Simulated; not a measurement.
# Single-point calculation, with input and output: Co

System: Co (I4₁/amd, 2 atoms in the cell).
Method: DFT, PBE, all-electron PAW with datasets made for the crystal, scalar-relativistic.

It belongs to a series of runs on one base structure; here: volume scaled by 0.65, crystal datasets.

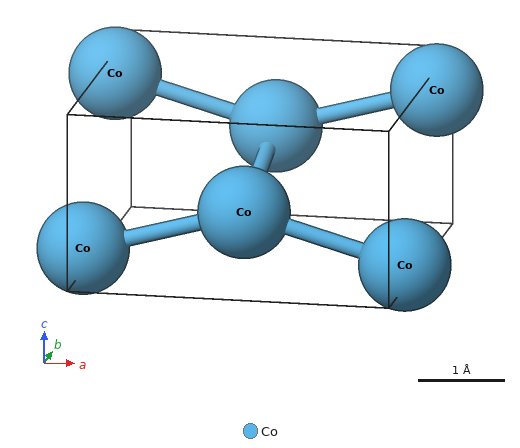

**Figure 1.** The structure (ball-and-stick view of the cell 2 times as large as that of the calculation, set on its symmetry axes, seen slightly off an axis). Near neighbours in the crystal (not all of them lie inside the picture): Co has 6 Co at 1.99 to 2.14 Å.

Input:
```yaml
crystal:
  lattice:
    - [-1.9167519854, 1.9167519854, 1.071451681]
    - [1.9167519854, -1.9167519854, 1.071451681]
    - [1.9167519854, 1.9167519854, -1.071451681]
  atoms:
    - { symbol: Co, position: [-0.375, -0.125, -0.25], spin: 1.7 }
    - { symbol: Co, position: [0.375, 0.125, 0.25], spin: 1.7 }
magnetization:
  spin_polarized: true
kpoints:
  mp_grid: { grid: [20, 20, 20] }
scf:
  occupations: { method: fermi_dirac, width: 0.08 }
hamiltonian:
  xc: pbe
  pseudopotentials: { kind: all_electron, datasets: crystal }
output:
  forces: true
  stress: true
  eigenvalues: true
```

Hardware: 1 thread of Intel Xeon (Granite Rapids), 16 GiB of memory available, shared host.

Command:
```bash
dft run input.yaml --threads 1 --pin off --max-ram 3072MiB --backend cpu --events-out ev --progress --plain --runs-dir out
```

Output:
```
hamiltonian.pseudopotentials.datasets: crystal makes datasets for this crystal and solves the spheres of its atoms anew in each pass: cutoff 540.0 eV, the density's 2160.0 eV; recipe f002c615cdb6.33, for an error of 0.50 meV an atom under PBE, 1.0 meV for the cell; an energy difference from a run of another recipe may be off by several times the error for the cell, under r2SCAN by more, where some 0.1 meV an atom stays at smaller errors; Co in spheres of 0.995 Å, 17 of its electrons in bands
Engine: dft, x86_64-unknown-linux-gnu
Pseudopotentials: kind: all_electron
Pseudopotential: Co, paw, valence charge 17, recommended cutoff 540 eV (normal), crystal/all_electron/pbe/scalar/gaussian/Co, Koelling and Harmon's equation, gaussian nucleus
Functional definition: PBE
  parameter kappa = 0.804
  parameter beta = 0.06672455060314922
  exchange = pbe_x(kappa = kappa, mu = beta*pi^2/3)
  correlation = pbe_c(beta = beta)
Error: memory limit exceeded: the `scf loop` phase needs 3.50 GiB against the run's memory maximum of 3.00 GiB; largest carriers: site augmentations 2.81 GiB, unmodelled-tail allowance 0.28 GiB, wavefunctions 0.20 GiB, ion tables 0.14 GiB, density mixer 0.03 GiB; this run sums exchange and correlation above basis.xc_grid: 1 (its plan line states the level, which a resume's fixed deck keeps): xc box scratch, where this phase holds it, is freed by typing basis.xc_grid: 1 where that is served, the dense box, on which forces and the stress change with where the atoms sit on the grid; above 1 it holds sets of fields, each of the dense FFT grid's size, one where xc_sum_sets_ram_shed is told, and more where that grid is small for the threads, which a lower --threads can ease, or where more sets divide its points along the first axis more evenly among the threads; basis.xc_grid: 2 can take less where it holds more than four sets; beside a kernel that the sum folds it holds no such fields, which stand under nonlocal-correlation fold; on files that bring a core charge a lower level frees more under converged xc re-evaluation or converged xc re-evaluation excess, where this phase holds it, and far more under ion tables or, behind the SCF, source scf tables, which hold that charge on the exchange–correlation grid, the cube of the level in points for each point of the dense grid (where the key is left out runs that use forces, runs that use the stress, dielectric runs by a finite field, finite-displacement phonons, runs of phonons.displacement_patterns under a GGA or a meta-GGA, phonons by method: dfpt, dielectric runs by the response, runs on support functions, runs on PAW files under a meta-GGA or a hybrid on one, runs at kind: all_electron or under a hybrid on a GGA, runs under a text's formulas of a gradient, and runs on PAW files that evaluate rPW86 or Becke's exchange or LYP's correlation can take a finer level, which can go by the root key accuracy; a number is taken as typed; a frozen pass over a finer state takes that state's level too); a lower level also moves a phonon response's frequencies, a U that a linear-response series measures and a field's Born charges, by the response (dielectric, § Limitations, in the input reference) or by a finite field; with basis.ecutrho_ratio left out a phonons.method: dfpt run under a GGA can take a denser grid at level 1, and more memory; under checkpoint.post_process_only, output.atomic_orbital_hamiltonian's pass stands at its saved state's level: that level is lowered only in the run that saves the state, and a lower --threads takes less chiefly on a dense grid that is small for the threads; wavefunction blocks cannot be spilled: a run that solves its atoms' spheres anew in each pass reads every wavefunction block at once
with nothing else changed it takes a maximum of at least 3.51 GiB, with nothing to spare, and 3.86 GiB leaves up to a tenth: --max-ram 3.86GiB where that set the maximum, else more of the term that did, and with no share typed, where 3.86 GiB is over 0.88 of the host's memory or its container's limit, a share of 0.88 or more that holds the maximum too (--max-ram-frac F), where one does; The budget is ten elevenths of this run's memory maximum, which was set by `override`, `--max-ram`. Only more of that lifts it, as far as the next of its terms, where there is one: `probe`, the memory found free on the host or within its container's limit (plus what this process already holds); `hard-limit-fraction`, `--max-ram-frac`'s share of the host's memory or its container's limit, at most the whole. Or run on fewer --threads (every phase holds memory for each worker), or reduce the deck (k-points, bands, cutoff, basis.xc_grid; a resume cannot: its deck is fixed); --dry-run prints the memory plan (there is none under scf.eigensolver.kind: dense, nor of a phonons: deck that is refused for the q-mesh of its integrals; under relax.cell it leaves out what runs after the relaxation; the manual's page Python interface lists what else it leaves out, under The engine at run.memory_plan())
```

Outcome:

| quantity | value |
| --- | --- |
| outcome | refused by the program |
| space group (tolerance 0.01 Å) | I4₁/amd (141) |

The program refused the input: “memory limit exceeded: the `scf loop` phase needs 3.50 GiB against the run's memory maximum of 3.00 GiB; largest carriers: site augmentations 2.81 GiB, unmodelled-tail allowance 0.28 GiB, wavefunctions 0.20 GiB, ion tables 0.14 GiB, density mixer 0.03 GiB …”

Timing: the run behind this (2 atoms in its input) lasted 0.4 s of wall time on one thread of Intel Xeon 6975P-C (Granite Rapids). The machine was shared, so the time is rough. The program was a development build.
